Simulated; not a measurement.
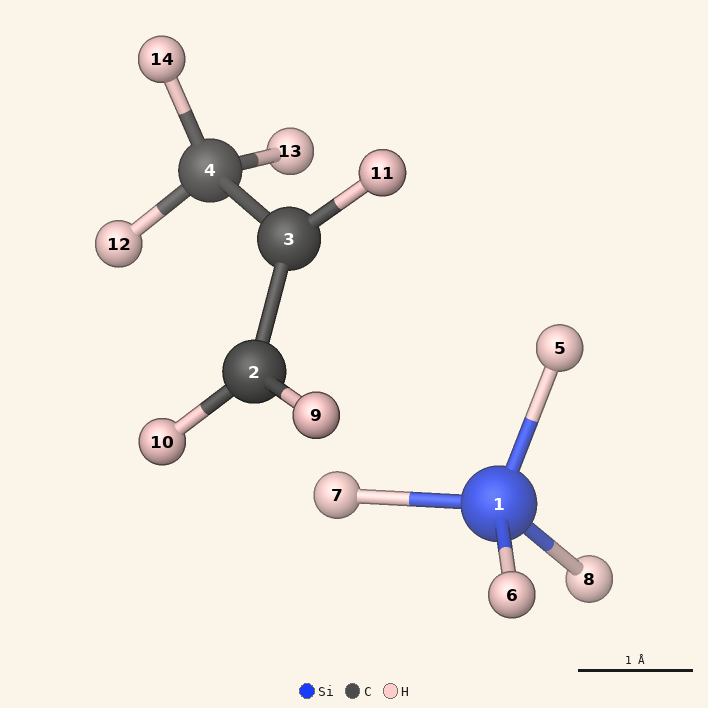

Orthographic view. Atoms fade into the background with distance from the viewer. The computed structure is the end point of a PBE0-D4/def2-TZVP optimisation.

List the bonded neighbours of every atom.

Si1: H5, H6, H7, H8
C2: C3, H9, H10
C3: C2, C4, H11
C4: C3, H12, H13, H14
(terminal hydrogens appear only as neighbours)

Time and hardware: the PBE0-D4/def2-TZVP run behind this (14 atoms in its input) needed 1.8 min on 4 threads of Intel Xeon Platinum 8259CL. The host was shared, and the program was a development build.
